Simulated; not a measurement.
# linear P chain: one bond drawn out, part 4 of 4

How fast does the current decay across a gap in a linear P chain?

DFT PBE, plane waves, PAW; relaxation of a chain's period (the session's first sound run).

So far, conductance of the junction (G₀): step 4 (transmission between the leads, stretch of the bond -0.2 Å) 2.89; step 9 (stretch of the bond 1.8 Å) 0.128; step 11 (stretch of the bond 2.5 Å) 0.0215; step 12 (stretch of the bond 3.3 Å) 0.00284; step 13 (stretch of the bond 4.2 Å) 2.9e-4.

### 16. A varied input

This step: DFT PBE, plane waves, PAW; transmission of a junction in a chain; changed: output.transmission.temperature = 600.0, output.transmission.e_range = [-0.5, 0.5], output.transmission.de = 0.05.

The atoms of the transmission run (1.2 Å) are kept and the input is varied, to see whether the result depends on it.

File input.yaml:

```yaml
crystal:
  lattice:
    - [7.5, 0.0, 0.0]
    - [0.0, 7.5, 0.0]
    - [0.0, 0.0, 32.6994033053]
  atoms:
    - { symbol: P, position: [0.5, 0.5, 0.0] }
    - { symbol: P, position: [0.5, 0.5, 0.064220139] }
    - { symbol: P, position: [0.5, 0.5, 0.128440278] }
    - { symbol: P, position: [0.5, 0.5, 0.192660417] }
    - { symbol: P, position: [0.5, 0.5, 0.256880555] }
    - { symbol: P, position: [0.5, 0.5, 0.321100694] }
    - { symbol: P, position: [0.5, 0.5, 0.385320833] }
    - { symbol: P, position: [0.5, 0.5, 0.486238889] }
    - { symbol: P, position: [0.5, 0.5, 0.550459028] }
    - { symbol: P, position: [0.5, 0.5, 0.614679167] }
    - { symbol: P, position: [0.5, 0.5, 0.678899306] }
    - { symbol: P, position: [0.5, 0.5, 0.743119445] }
    - { symbol: P, position: [0.5, 0.5, 0.807339583] }
    - { symbol: P, position: [0.5, 0.5, 0.871559722] }
    - { symbol: P, position: [0.5, 0.5, 0.935779861] }
kpoints:
  mp_grid: { grid: [1, 1, 4] }
scf:
  occupations: { method: fermi_dirac, width: 0.05 }
hamiltonian:
  xc: pbe
output:
  transmission:
    e_range: [-0.5, 0.5]
    de: 0.05
    kmesh: [1, 1]
    reduced_basis: true
    leads: [[14, 0]]
    temperature: 600.0
  dos: { projected: true, e_range: [-4, 3] }
  write_potential: true
  write_density: true
  volumetric_format: npy
```

Command:

```console
$ dft run input.yaml --threads 4 --pin off --max-ram 8192MiB --backend cpu --events-out ev --progress --plain --runs-dir out
```

Numbers of over 12 decimals in the logs are rounded to 6 here.

The log of the run:

```text
[...]
Crystal: 15 atoms, lattice volume = 1839.341 Å³
Basis set: ecut = 420 eV, 35973 PW (Γ)
Bands: 53, of which v1, the nominal top of the filled ones, is band 38 counted from 1 (37 counted from 0)
Symmetry: 16 space group operations
[...]
k-points: 3 of 4
[...]
SCF iter   1: F=—  HF=-11317.305231 eV  |F-HF|=—  |Δ(HF+E_count)|=         —  Δρ=4.81e-3  dr2=6.46e0  ethr=1.77e-3  ⟨swp⟩=8.0  Hψ=897  notcnv=0  defer=2
[...]
SCF iter  10: F=-11317.121065 eV  HF=-11317.121065 eV  |F-HF|=3.19e-8  |Δ(HF+E_count)|=   1.47e-8  Δρ=8.63e-7  dr2=5.83e-8  ethr=1.33e-10  ⟨swp⟩=12.7  Hψ=591  notcnv=0
SCF 1 converged in 10 iterations: F = -11317.121065 eV  dr2 = 5.83e-8
[...]
transmission: 41 of 246 steps passed
transmission: 82 of 246 steps passed
[...]
transmission: 246 of 246 steps passed
[...]
SCF converged after 10 iterations
Free energy (F): -11317.121065 eV
[...]
Internal energy: -11317.025931 eV  (E = F + TS)
E sigma→0 (E₀):  -11317.073498 eV
Entropy (-TS):   -0.095134 eV (-6.342 meV/atom)
Fermi energy:    -3.639097 eV
[...]
--- Band table (eV) ---
  k-point 0: bands = [... 34 lower, -4.2166, -3.8158, -3.8158, -3.5554, -3.1696, -3.1696, -2.8081, -2.7060, ... 11 higher]
  k-point 1: bands = [... 34 lower, -4.2618, -3.7557, -3.7557, -3.7423, -3.2427, -3.2427, -2.6290, -2.6290, ... 11 higher]
  k-point 2: bands = [... 34 lower, -4.3045, -3.9226, -3.6910, -3.6910, -3.3166, -3.3166, -2.5511, -2.5511, ... 11 higher]
--- Transmission ---
  basis      : 497 plane waves across, 41 finite elements along
  points     : 1, standing for a mesh of 1 x 1
[...]
filled         : 110.0 meV under the level at which it is neutral
    channels       : 3.000000e0 a spin
[...]
junction   : crystal 0 to crystal 0, -1.75 to 28.85 Å
    transmission   : 5.726275e-1 a spin
[...]
conductance    : 7.8276e13 S/m² at 600 K (7.8279e13 on every other energy)
[...]
resistance     : 1.0355e-2 Ω µm² beyond half of each lead's own
```

Run time: 8.8 s. Hardware: 4 threads of Intel Xeon Gold 6455B (Sapphire Rapids), shared host; peak memory 2.3 GiB.

This step gave:

```yaml
energy_at_zero_smearing: -11317.0735 eV
transmission_at_the_energy_nearest_the_fermi_level_one_spin: 0.5726
step_of_the_lead_s_hamiltonian: 55.2 meV
conductance_of_the_junction: 0.5683 G₀
```

Table of transmission, one spin by energy, zero at the Fermi level:

```tsv
energy (eV)	transmission, one spin
-0.500	0.400
-0.450	0.413
-0.400	0.427
-0.350	0.443
-0.300	0.461
-0.250	0.479
-0.200	0.498
-0.150	0.518
-0.100	0.538
-0.050	0.556
0.000	0.573
0.050	0.587
0.100	0.597
0.150	0.605
0.200	0.608
0.250	0.608
0.300	0.605
0.350	0.599
0.400	0.592
0.450	0.584
0.500	0.575
```

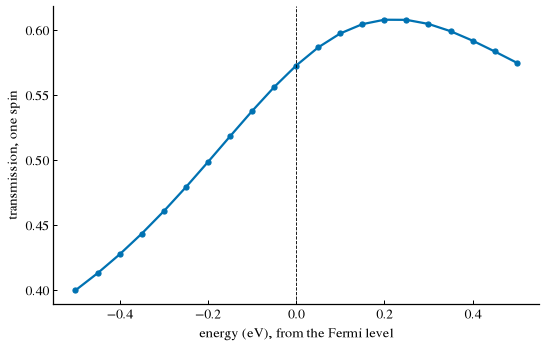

Transmission, one spin, plotted against energy.

It took 8.8 s against 14 s for the run it varies, and the conductance is 0.568 G₀ against 0.572 G₀.

The two runs compared:

```tsv
quantity	this run	the run it varies	difference
transmission at the energy nearest the Fermi level, one spin	0.57263	0.57107	0.00155
conductance of the lead as this run defines it (G₀)	2.9998	3.0000	-2.2e-4
conductance of the junction (G₀)	0.56827	0.57150	-0.00323
```

### 17. Summary of results

```json
{"conductance, bond stretched by -0.2 Å": "2.89 G₀", "conductance, bond stretched by 0.3 Å": "2.72 G₀", "conductance, bond stretched by 0.7 Å": "1.66 G₀", "conductance, bond stretched by 1.2 Å": "0.572 G₀", "conductance, bond stretched by 1.8 Å": "0.128 G₀", "conductance, bond stretched by 2.5 Å": "0.0215 G₀", "conductance, bond stretched by 3.3 Å": "0.00284 G₀", "conductance, bond stretched by 4.2 Å": "2.9e-4 G₀", "mean slope of −ln G over the 4 widest gaps": "2.53 per Å, one decade in 0.91 Å"}
```

In words: The conductance falls from 2.89 G₀ to 2.9e-4 G₀ as the bond goes from -0.2 to 4.2 Å of stretch. If the last points tunnel through a flat barrier, the slope of 2.53 per Å, fitted over the 4 widest gaps, answers to an apparent barrier of 6.1 eV; this is no work function, since the chain's confinement and orbital character enter. The other bonds were kept at the relaxed length, so the jump to contact of a real chain is absent. Transport is coherent and elastic here: the atoms are frozen, so scattering by vibrations plays no part. In 8 runs the program finds the step of the lead's Hamiltonian too large, so longer leads may change the transmission. One term of the program's error estimate for a conductance, of a junction or of the perfect wire, reaches 15 % in this session. A cell with an odd number of electrons ran without spin; a level of the scatterer near the Fermi level could split if spin were allowed. The lead's cell of one atom keeps the chain straight and evenly spaced; a zigzag or dimerised form may lie lower.

[Logs are printed without paths, hosts, clocks, repeated set-up lines and the standing remarks that a program may print on its own settings, such as how far it seeks lower states.]

[Hosts, paths, dates, database ids (printed as entryN), source tags and the programs' standing remarks are cut or masked in the printed files.]
